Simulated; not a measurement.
# Si3Pb: one candidate structure, part 2 of 3

Where does Si3Pb go from the start given, Li3N type (P6/mmm, No. 191)?

DFT PBE, scalar-relativistic, plane waves, PAW. Earlier steps stand in the parts before.

### Step 4. The relaxation

The input, input.yaml:

```yaml
crystal:
  lattice:
    - [5.0201373109, 0.0, 0.0]
    - [-2.5100686554, 4.3475664417, 0.0]
    - [0.0, 0.0, 5.551306205]
  atoms:
    - { symbol: Si, position: [0.0, 0.0, 0.5] }
    - { symbol: Si, position: [0.3333333333, 0.6666666667, 0.0] }
    - { symbol: Si, position: [0.6666666667, 0.3333333333, 0.0] }
    - { symbol: Pb, position: [0.0, 0.0, 0.0] }
basis:
  ecutwfc: 420
kpoints:
  mp_grid: { grid: [12, 12, 8] }
hamiltonian:
  xc: pbe
scf:
  occupations: { method: gaussian, width: 0.1 }
output:
  forces: true
  stress: true
  eigenvalues: true
relax:
  adjacent_minimum: "off"
  f_tol: 0.01
  max_steps: 80
  cell: { stress_tol: 0.05 }
```

The run is started by

```sh
dft run input.yaml --threads 1 --pin off --max-ram 2560MiB --backend cpu --events-out ev --progress --plain --runs-dir out
```

The log of the run:

```text
Warning: RAYON_NUM_THREADS=1 ignored (pool sized by the plan → 1); use --threads N
Engine: dft, aarch64-unknown-linux-gnu
Pseudopotentials: kind: paw
Pseudopotential: Si, paw, valence charge 4, recommended cutoff 420 eV (normal), Si.paw
Pseudopotential: Pb, paw, valence charge 14, recommended cutoff 420 eV (normal), Pb.paw
Functional definition: PBE
  parameter kappa = 0.804
  parameter beta = 0.06672455060314922
  exchange = pbe_x(kappa = kappa, mu = beta*pi^2/3)
  correlation = pbe_c(beta = beta)
Crystal: 4 atoms, lattice volume = 121.159 Å³
Basis set: ecut = 420 eV, 2401 PW (Γ), exchange–correlation on 72×72×80 points (8 copies of the dense FFT grid, shifted against one another)
Bands: 17, of which v1, the nominal top of the filled ones, is band 13 counted from 1 (12 counted from 0)
Symmetry: 24 space group operations
Space group: P6/mmm (ITA 191), of the structure as read, at distance tolerance 4.9e-5 Å
k-points: 95 of 1152
Non-local potential: Si, projectors of the file, l = 0: 2, l = 1: 2, l = 2: 2
Non-local potential: Pb, projectors of the file, l = 0: 2, l = 1: 2, l = 2: 2, l = 3: 2
PAW form: soft (Blöchl's): semilocal exchange-correlation on the pseudo side does not see the compensation charge
PAW one-centre angular grid: Si, 110 points (default); XC on 64 Gauss nodes
PAW one-centre angular grid: Pb, 590 points (default); XC on 64 Gauss nodes
Initial density: superposition of atomic densities (neutral atoms: chi_scale 0, normalization atom), corrected by the library's trained network
Initial wavefunctions: pseudopotential atomic-orbital guess
Functional: x = pbe(κ = 0.804, μ = 0.2195149727645171), c = pbe(β = 0.06672455060314922)
SCF iter   1: F=—  HF=-13808.070679 eV  |F-HF|=—  |Δ(HF+E_count)|=         —  Δρ=2.77e-3  dr2=2.75e-2  ethr=1.77e-3  ⟨swp⟩=6.6  Hψ=9579  notcnv=0
preconditioner: auto → Kerker (q_TF=auto, 2.111 Å⁻¹)  [metal: Δε(μ)=0.022 eV  Ē_g=10.579 eV  σ=0.100 eV  W_gap=0.12  n_scr=20 (ndim 8)  ℏωp=17.2 eV  f_vac=0.000  D(μ)=3.31/eV (n_scr^D=20)]
SCF iter   2: F=—  HF=-13808.067897 eV  |F-HF|=—  |Δ(HF+E_count)|=   2.78e-3  Δρ=1.19e-3  dr2=2.12e-3  ethr=1.06e-4  ⟨swp⟩=1.2  Hψ=2408  notcnv=0
SCF iter   3: F=—  HF=-13808.068356 eV  |F-HF|=—  |Δ(HF+E_count)|=   4.59e-4  Δρ=4.63e-4  dr2=2.46e-4  ethr=8.17e-6  ⟨swp⟩=1.8  Hψ=1851  notcnv=0
SCF iter   4: F=—  HF=-13808.068507 eV  |F-HF|=—  |Δ(HF+E_count)|=   1.51e-4  Δρ=9.25e-5  dr2=1.86e-5  ethr=9.46e-7  ⟨swp⟩=2.8  Hψ=2714  notcnv=0
SCF iter   5: F=—  HF=-13808.068511 eV  |F-HF|=—  |Δ(HF+E_count)|=   4.57e-6  Δρ=2.98e-5  dr2=1.23e-6  ethr=7.15e-8  ⟨swp⟩=2.6  Hψ=2597  notcnv=0
SCF iter   6: F=-13808.068512 eV  HF=-13808.068512 eV  |F-HF|=6.71e-8  |Δ(HF+E_count)|=   1.02e-6  Δρ=6.53e-6  dr2=8.92e-8  ethr=3.85e-10  ⟨swp⟩=4.6  Hψ=8792  notcnv=0
SCF 1 converged in 6 iterations: F = -13808.068512 eV  dr2 = 8.92e-8
relax step   1: F+E_penalty+E_count = -13808.06851222 eV  Δ(F+E_penalty+E_count) = +0.000e0 eV  max|allowed force component| = 8.095e-17 eV/Å  Δτ_max = 0.0000 Å  P = +0.046 GPa  Ω = 121.159 Å³  (6 SCF iters, dr2 threshold 1.00e-7 eV, accepted)
Crystal: 4 atoms, lattice volume = 121.443 Å³
Basis set: ecut = 420 eV, 2413 PW (Γ), exchange–correlation on 72×72×80 points (8 copies of the dense FFT grid, shifted against one another)
Initial density: handed on by an earlier stage of this run
Initial wavefunctions: those handed on with the density
iter 1 solved again at ethr=5.20e-6 eV; its pass at ethr=3.10e-3 eV (dr2=1.35e-3 eV) is discarded
SCF iter   1: F=—  HF=-13808.074053 eV  |F-HF|=—  |Δ(HF+E_count)|=         —  Δρ=5.19e-4  dr2=1.36e-3  ethr=5.20e-6  ⟨swp⟩=1.3  Hψ=11264  notcnv=0
preconditioner: auto → Kerker (q_TF=auto, 2.110 Å⁻¹)  [metal: Δε(μ)=0.023 eV  Ē_g=10.562 eV  σ=0.100 eV  W_gap=0.13  n_scr=20 (ndim 8)  ℏωp=17.2 eV  f_vac=0.000  D(μ)=3.61/eV (n_scr^D=22)]
SCF iter   2: F=—  HF=-13808.073857 eV  |F-HF|=—  |Δ(HF+E_count)|=   1.97e-4  Δρ=2.20e-4  dr2=1.05e-4  ethr=5.20e-6  ⟨swp⟩=1.0  Hψ=1615  notcnv=0
SCF iter   3: F=—  HF=-13808.073829 eV  |F-HF|=—  |Δ(HF+E_count)|=   2.76e-5  Δρ=1.03e-4  dr2=1.97e-5  ethr=4.03e-7  ⟨swp⟩=1.2  Hψ=1754  notcnv=0
SCF iter   4: F=—  HF=-13808.073825 eV  |F-HF|=—  |Δ(HF+E_count)|=   3.79e-6  Δρ=1.37e-5  dr2=4.61e-7  ethr=7.59e-8  ⟨swp⟩=2.2  Hψ=2431  notcnv=0
SCF iter   5: F=-13808.073826 eV  HF=-13808.073826 eV  |F-HF|=2.79e-8  |Δ(HF+E_count)|=   7.11e-8  Δρ=5.23e-6  dr2=7.13e-8  ethr=1.54e-9  ⟨swp⟩=6.2  Hψ=7963  notcnv=0
SCF 2 converged in 5 iterations: F = -13808.073826 eV  dr2 = 7.13e-8
relax step   2: F+E_penalty+E_count = -13808.07382555 eV  Δ(F+E_penalty+E_count) = -5.313e-3 eV  max|allowed force component| = 2.544e-17 eV/Å  Δτ_max = 0.0000 Å  P = -0.077 GPa  Ω = 121.443 Å³  energy of the carried Pulay correction = -2.420e-5 eV  (5 SCF iters, dr2 threshold 4.00e-7 eV, accepted)
Crystal: 4 atoms, lattice volume = 120.946 Å³
Basis set: ecut = 420 eV, 2389 PW (Γ), exchange–correlation on 72×72×80 points (8 copies of the dense FFT grid, shifted against one another)
iter 1 solved again at ethr=8.95e-7 eV; its pass at ethr=3.10e-3 eV (dr2=2.33e-4 eV) is discarded
SCF iter   1: F=—  HF=-13808.074438 eV  |F-HF|=—  |Δ(HF+E_count)|=         —  Δρ=2.62e-4  dr2=2.96e-4  ethr=8.95e-7  ⟨swp⟩=3.4  Hψ=12301  notcnv=0
preconditioner: auto → Kerker (q_TF=auto, 2.112 Å⁻¹)  [metal: Δε(μ)=0.004 eV  Ē_g=10.573 eV  σ=0.100 eV  W_gap=0.02  n_scr=20 (ndim 8)  ℏωp=17.2 eV  f_vac=0.000  D(μ)=3.58/eV (n_scr^D=22)]
SCF iter   2: F=—  HF=-13808.074395 eV  |F-HF|=—  |Δ(HF+E_count)|=   4.24e-5  Δρ=1.12e-4  dr2=2.15e-5  ethr=8.95e-7  ⟨swp⟩=1.1  Hψ=1623  notcnv=0
SCF iter   3: F=—  HF=-13808.074381 eV  |F-HF|=—  |Δ(HF+E_count)|=   1.46e-5  Δρ=5.07e-5  dr2=4.15e-6  ethr=8.28e-8  ⟨swp⟩=1.3  Hψ=1672  notcnv=0
SCF iter   4: F=-13808.074380 eV  HF=-13808.074380 eV  |F-HF|=6.57e-9  |Δ(HF+E_count)|=   5.35e-7  Δρ=8.04e-6  dr2=2.34e-7  ethr=1.01e-9  ⟨swp⟩=4.6  Hψ=8191  notcnv=0
SCF 3 converged in 4 iterations: F = -13808.074380 eV  dr2 = 2.34e-7
relax step   3: F+E_penalty+E_count = -13808.07438019 eV  Δ(F+E_penalty+E_count) = -5.546e-4 eV  max|allowed force component| = 2.776e-17 eV/Å  Δτ_max = 0.0000 Å  P = +0.052 GPa  Ω = 120.946 Å³  energy of the carried Pulay correction = +1.961e-5 eV  (4 SCF iters, dr2 threshold 2.63e-7 eV, accepted)
Crystal: 4 atoms, lattice volume = 121.146 Å³
iter 1 solved again at ethr=1.60e-8 eV; its pass at ethr=3.10e-3 eV (dr2=4.16e-6 eV) is discarded
SCF iter   1: F=—  HF=-13808.074416 eV  |F-HF|=—  |Δ(HF+E_count)|=         —  Δρ=5.09e-5  dr2=6.51e-6  ethr=1.60e-8  ⟨swp⟩=3.0  Hψ=12468  notcnv=0
preconditioner: auto → Kerker (q_TF=auto, 2.111 Å⁻¹)  [metal: Δε(μ)=0.008 eV  Ē_g=10.570 eV  σ=0.100 eV  W_gap=0.04  n_scr=20 (ndim 8)  ℏωp=17.2 eV  f_vac=0.000  D(μ)=3.54/eV (n_scr^D=22)]
SCF iter   2: F=—  HF=-13808.074403 eV  |F-HF|=—  |Δ(HF+E_count)|=   1.24e-5  Δρ=2.79e-5  dr2=9.77e-7  ethr=1.60e-8  ⟨swp⟩=1.7  Hψ=1868  notcnv=0
SCF iter   3: F=—  HF=-13808.074403 eV  |F-HF|=—  |Δ(HF+E_count)|=   1.54e-7  Δρ=9.03e-6  dr2=9.19e-8  ethr=3.76e-9  ⟨swp⟩=2.7  Hψ=2809  notcnv=0
SCF iter   4: F=-13808.074403 eV  HF=-13808.074403 eV  |F-HF|=2.88e-9  |Δ(HF+E_count)|=  2.40e-10  Δρ=1.15e-6  dr2=2.07e-9  ethr=7.60e-11  ⟨swp⟩=5.2  Hψ=6680  notcnv=0
SCF 4 converged in 4 iterations: F = -13808.074403 eV  dr2 = 2.07e-9
relax step   4: F+E_penalty+E_count = -13808.07440299 eV  Δ(F+E_penalty+E_count) = -2.280e-5 eV  max|allowed force component| = 1.850e-17 eV/Å  Δτ_max = 0.0000 Å  P = -0.005 GPa  Ω = 121.146 Å³  energy of the carried Pulay correction = +2.018e-6 eV  (4 SCF iters, dr2 threshold 1.98e-8 eV, accepted)
Initial wavefunctions: pseudopotential atomic-orbital guess (no wavefunctions were taken with the density)
iter 1 solved again at ethr=3.93e-7 eV; its pass at ethr=3.10e-3 eV (dr2=1.02e-4 eV) is discarded
SCF iter   1: F=—  HF=-13808.074420 eV  |F-HF|=—  |Δ(HF+E_count)|=         —  Δρ=9.62e-6  dr2=1.45e-8  ethr=3.93e-7  ⟨swp⟩=3.1  Hψ=14778  notcnv=0
eigensolver tolerance schedule: the retry pair's looser diagonalisation over-reported the residual by 7046.46 of it (diagonalisation noise at 8.29 of the residual, at the tolerance the schedule requests for it); recorded, not acted on — ethr = c·dr2/N_el stays at c = 1.0e-1
preconditioner: auto → Kerker (q_TF=auto, 2.111 Å⁻¹)  [metal: Δε(μ)=0.008 eV  Ē_g=10.569 eV  σ=0.100 eV  W_gap=0.04  n_scr=20 (ndim 8)  ℏωp=17.2 eV  f_vac=0.000  D(μ)=3.54/eV (n_scr^D=22)]
SCF iter   2: F=—  HF=-13808.074409 eV  |F-HF|=—  |Δ(HF+E_count)|=   1.03e-5  Δρ=5.09e-6  dr2=4.56e-9  ethr=5.57e-11  ⟨swp⟩=3.5  Hψ=4042  notcnv=0
SCF iter   3: F=—  HF=-13808.074410 eV  |F-HF|=—  |Δ(HF+E_count)|=   1.58e-7  Δρ=7.99e-7  dr2=6.21e-10  ethr=1.75e-11  ⟨swp⟩=2.0  Hψ=2871  notcnv=0
SCF iter   4: F=—  HF=-13808.074410 eV  |F-HF|=—  |Δ(HF+E_count)|=   1.91e-9  Δρ=3.09e-7  dr2=1.96e-10  ethr=2.39e-12  ⟨swp⟩=2.2  Hψ=2313  notcnv=0
SCF iter   5: F=—  HF=-13808.074410 eV  |F-HF|=—  |Δ(HF+E_count)|=  3.24e-10  Δρ=1.24e-7  dr2=4.34e-11  ethr=1.00e-12  ⟨swp⟩=2.3  Hψ=2416  notcnv=0
SCF iter   6: F=-13808.074410 eV  HF=-13808.074410 eV  |F-HF|=5.46e-12  |Δ(HF+E_count)|=  3.09e-11  Δρ=9.61e-8  dr2=1.36e-11  ethr=1.00e-12  ⟨swp⟩=4.9  Hψ=5705  notcnv=0
SCF 5 converged in 6 iterations: F = -13808.074410 eV  dr2 = 1.36e-11
relax step   5: F+E_penalty+E_count = -13808.07440961 eV  Δ(F+E_penalty+E_count) = -6.617e-6 eV  max|allowed force component| = 9.252e-18 eV/Å  Δτ_max = 0.0000 Å  P = -0.004 GPa  Ω = 121.146 Å³  stress off target by 4.95e-3 GPa  SCF on the basis re-selected at this cell (its energy is not comparable with the rows above)  (6 SCF iters)
basis re-selected at this cell: Δ(F+E_penalty+E_count) = -6.617e-6 eV, ΔP = +0.000 GPa vs the last step (what re-selecting the basis moved, of the pressure what is left beyond the Pulay correction that the steps carried, after the strain that the cell walked since its last selection, with what the two solves' SCF thresholds leave and, on support functions, any second-order correction that the steps lacked; it is no measure of the basis error at this ecutwfc). This SCF's stress stands 4.95e-3 GPa from its target on what of the cell is left free (relax.cell.stress_tol is 5.00e-2 GPa) and its largest allowed force component is 9.25e-18 eV/Å (relax.f_tol is 1.00e-2 eV/Å): within both
SCF converged after 6 iterations
Free energy (F): -13808.074410 eV
Harris-Foulkes:  -13808.074410 eV  (|F-HF|=5.46e-12)
Internal energy: -13808.056703 eV  (E = F + TS)
E sigma→0 (E₀):  -13808.065556 eV
Entropy (-TS):   -0.017707 eV (-4.427 meV/atom)
Fermi energy:    4.927752 eV
--- Per-component energies (eV) ---
  E_band       = -116.277590
  E_kinetic    = 398.213524
  E_local      = -1832.402301  (includes V_loc(G=0)·N_el)
  E_nonlocal   = 428.990125
  E_hartree    = 748.290175
  E_xc         = -380.210363
  E_vxc        = -264.275882  (∫ρ·V_xc dr)
  E_paw        = -11943.401024  (= ΣΔE_a)
  E_vpaw       = -343.383468  (= ΣTr[D̂ρ^β])
  E_aug_tail   = 0.000072  (compensation charges beyond the density's cutoff)
  E_ewald      = -1227.536910
  E_smearing   = -0.017707  (= −TS)
  E_closure    = 0.000000  (closes the sum)
  Σ components = -13808.074410   (vs F -13808.074410, Δ=0.00e0)
--- Forces (eV/Å), atoms counted from 1 ---
  atom   1  Si     0.00000000     0.00000000     0.00000000
  atom   2  Si     0.00000000     0.00000000     0.00000000
  atom   3  Si    -0.00000000    -0.00000000     0.00000000
  atom   4  Pb     0.00000000     0.00000000     0.00000000
  max |Σ_I F_I| component: 4.63e-18 eV/Å
--- Stress (GPa, compression-positive) ---
       -0.004259      -0.000000       0.000000
       -0.000000      -0.004259       0.000000
        0.000000       0.000000      -0.004955
  P = ⅓ Tr σ = -0.0045 GPa (-0.045 kbar)
--- Band table (eV; the first three rows and the last of 95) ---
  k-point 0: bands = ["-12.1692", "-12.0605", "-12.0605", "-11.9878", "-11.9878", "-6.5821", "-1.5499", "0.7895", "0.9348", "1.0125", "2.4995", "2.4995", "3.0281", "3.0281", "5.4452", "6.3440", "6.3440"]
  k-point 1: bands = ["-12.1666", "-12.0605", "-12.0605", "-11.9880", "-11.9880", "-6.5481", "-1.7639", "0.3443", "0.7949", "1.9685", "2.5416", "2.5416", "3.0358", "3.0358", "5.3529", "6.1921", "6.1921"]
  k-point 2: bands = ["-12.1604", "-12.0605", "-12.0605", "-11.9884", "-11.9884", "-6.4598", "-2.2431", "0.0937", "0.8081", "2.6524", "2.6524", "3.0430", "3.0547", "3.0547", "5.3238", "5.8475", "5.8475"]
  k-point 94: bands = ["-12.1318", "-12.0544", "-12.0544", "-11.9925", "-11.9925", "-4.6606", "-2.9188", "-2.9188", "-2.5167", "3.2426", "3.2426", "4.2028", "4.8816", "4.8816", "6.8313", "6.8313", "7.4905"]
--- Relaxed structure (4 steps of the walk, 4 accepted, 1 SCFs on fresh bases) ---
  F+E_penalty+E_count = -13808.07440961 eV   max|allowed force component| = 9.252e-18 eV/Å   (the final SCF, on the basis selected at the relaxed cell)
  cell:  # Å, volume = 121.1464 Å³
    - [5.049848885672621, -2.9038303848718412e-11, 0.0]
    - [-2.524924442811163, 4.373297420279548, 0.0]
    - [0.0, 0.0, 5.485587869156883]
  atoms:
    - { symbol: Si, position: [-2.7625466654457945e-36, 3.1839930822945505e-35, 0.49999999999999994] }
    - { symbol: Si, position: [0.33333333333333326, 0.6666666666666666, 0.0] }
    - { symbol: Si, position: [0.6666666666666667, 0.33333333333333326, 0.0] }
    - { symbol: Pb, position: [7.104419835135395e-37, 2.9994137731782257e-35, 0.0] }
```

Wall time 64 s (1 thread of Arm Neoverse V2, shared host); peak memory 0.48 GiB.

Relaxation path:

| step | E - E(step 1) (eV/cell) | largest force component (eV/Å) | pressure (GPa) | volume (Å³) |
| --- | --- | --- | --- | --- |
| 1 | 0.0000 | 0.0000 | 0.05 | 121.16 |
| 2 | -0.0053 | 0.0000 | -0.08 | 121.44 |
| 3 | -0.0059 | 0.0000 | 0.05 | 120.95 |
| 4 | -0.0059 | 0.0000 | 0.00 | 121.15 |
| 5 | -0.0059 | 0.0000 | 0.00 | 121.15 |

Step 1 is the start. Step 5 repeats the geometry before it on a plane-wave basis chosen anew for that cell, so its energy need not be comparable with the rows above.

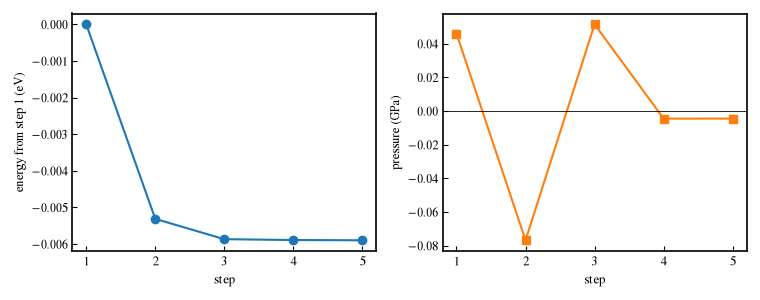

Energy and pressure along the relaxation.

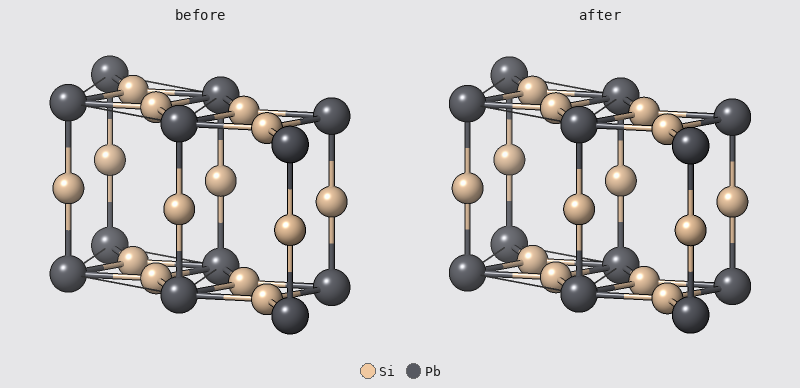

Before and after, at one scale. The change is too small to see at this scale.

|  | before | after | change |
| --- | --- | --- | --- |
| a (Å) | 5.020 | 5.050 | +0.6 % |
| b (Å) | 5.020 | 5.050 | +0.6 % |
| c (Å) | 5.551 | 5.486 | -1.2 % |
| volume (Å³/atom) | 30.29 | 30.29 | 0.0 % |
| shortest distance (Å) | 2.776 | 2.743 | -1.2 % |
| space group (0.01 Å) | P6/mmm | P6/mmm | same |

Forces and stress were held to the start's 24 operations: a distortion of lower symmetry was not tested.

### Step 5. Variant: mp_grid.shift [0.5, 0.5, 0.5]

The input, input.yaml:

```yaml
crystal:
  lattice:
    - [5.0498488857, 0.0, 0.0]
    - [-2.5249244428, 4.3732974203, 0.0]
    - [0.0, 0.0, 5.4855878692]
  atoms:
    - { symbol: Si, position: [0.0, 0.0, 0.5] }
    - { symbol: Si, position: [0.3333333333, 0.6666666667, 0.0] }
    - { symbol: Si, position: [0.6666666667, 0.3333333333, 0.0] }
    - { symbol: Pb, position: [0.0, 0.0, 0.0] }
basis:
  ecutwfc: 420
kpoints:
  mp_grid: { grid: [12, 12, 8], shift: [0.5, 0.5, 0.5] }
hamiltonian:
  xc: pbe
scf:
  occupations: { method: gaussian, width: 0.1 }
output:
  forces: true
  eigenvalues: true
  stress: true
```

The run is started by

```sh
dft run input.yaml --threads 1 --pin off --max-ram 2560MiB --backend cpu --events-out ev --progress --plain --runs-dir out
```

The log of the run (excerpt; [...] marks lines left out):

```text
Warning: crystal.symmetry: narrowed to the stabiliser of the k-point mesh — unitary ops 24 → 8; excluded 16 operations that carry a point of the 12×12×8 mesh (shift [0.5, 0.5, 0.5]) off the mesh (the run samples exactly the mesh kpoints.mp_grid names, as under crystal.symmetry.detect: [...]
Warning: RAYON_NUM_THREADS=1 ignored (pool sized by the plan → 1); use --threads N
[...]
[... 3 set-up lines as earlier in the session ...]
[...]
  atom   1  Si    -0.00000000    -0.00000000     0.00000000
  atom   2  Si     0.01159310    -0.00669328     0.00000000
  atom   3  Si    -0.01159310     0.00669328     0.00000000
  atom   4  Pb     0.00000000     0.00000000     0.00000000
[...]
--- Stress (GPa, compression-positive) ---
       -0.565696       0.159230       0.000000
        0.159230      -0.381833       0.000000
        0.000000       0.000000       0.777174
  P = ⅓ Tr σ = -0.0568 GPa (-0.568 kbar)
--- Band table (eV; the first three rows and the last of 168) ---
  k-point 0: bands = ["-12.1505", "-12.0567", "-12.0554", "-11.9752", "-11.9733", "-6.5386", "-1.6335", "0.4782", "0.5889", "1.3674", "2.2590", "2.4263", "3.4860", "3.5360", "5.3629", "6.2575", "6.3109"]
[...]
```

Wall time 19 s (1 thread of Arm Neoverse V2, shared host); peak memory 0.55 GiB.

```
    run     ending  energy change  pressure (GPa)  gap (eV)  force (eV/Å)  cycles  time
 step 4  converged              0             0.0      0.00          0.00       -  64 s
variant  converged  +0.6 meV/atom            -0.1      0.00          0.01       6  19 s
```

Changing the k-point mesh moves the energy by +0.6 meV/atom. Sampling errors of the energy have no fixed sign.

### Step 6. Reference for the rattle test

The input, input.yaml:

```yaml
crystal:
  lattice:
    - [-5.0498488857, 0.0, 0.0]
    - [0.0, 0.0, -5.4855878692]
    - [-1.0e-10, -8.7465948405, 0.0]
  atoms:
    - { symbol: Si, position: [0.0, 0.5, 1.0] }
    - { symbol: Si, position: [0.5, 0.5, 0.5] }
    - { symbol: Si, position: [0.0, 0.0, 0.6666666667] }
    - { symbol: Si, position: [0.5, 0.0, 0.1666666667] }
    - { symbol: Si, position: [0.5, 0.0, 0.8333333333] }
    - { symbol: Si, position: [1.0, 0.0, 0.3333333333] }
    - { symbol: Pb, position: [0.0, 0.0, 1.0] }
    - { symbol: Pb, position: [0.5, 0.0, 0.5] }
basis:
  ecutwfc: 420
kpoints:
  mp_grid: { grid: [6, 4, 4] }
hamiltonian:
  xc: pbe
scf:
  occupations: { method: gaussian, width: 0.1 }
output:
  forces: true
  stress: true
  eigenvalues: true
```

The run is started by

```sh
dft run input.yaml --threads 1 --pin off --max-ram 2560MiB --backend cpu --events-out ev --progress --plain --runs-dir out
```

The log of the run (excerpt; [...] marks lines left out):

```text
Warning: RAYON_NUM_THREADS=1 ignored (pool sized by the plan → 1); use --threads N
[...]
[... 4 set-up lines as earlier in the session ...]
[...]
Crystal: 8 atoms, lattice volume = 242.293 Å³
[...]
  atom   5  Si    -0.00000000    -0.06300253    -0.00000000
  atom   6  Si    -0.00000000    -0.06300253    -0.00000000
  atom   7  Pb     0.00000000    -0.00000000     0.00000000
  atom   8  Pb    -0.00000000    -0.00000000    -0.00000000
[...]
--- Stress (GPa, compression-positive) ---
       -1.237742       0.000000       0.000000
        0.000000      -0.039426       0.000000
        0.000000       0.000000       1.680499
  P = ⅓ Tr σ = 0.1344 GPa (1.344 kbar)
--- Band table (eV; the first three rows and the last of 36) ---
[...]
```

Wall time 18 s (1 thread of Arm Neoverse V2, shared host); peak memory 0.54 GiB.

The cell is 2 times the relaxed one, so that distortions of longer period can show.

(Continued in part 3 of 3.)
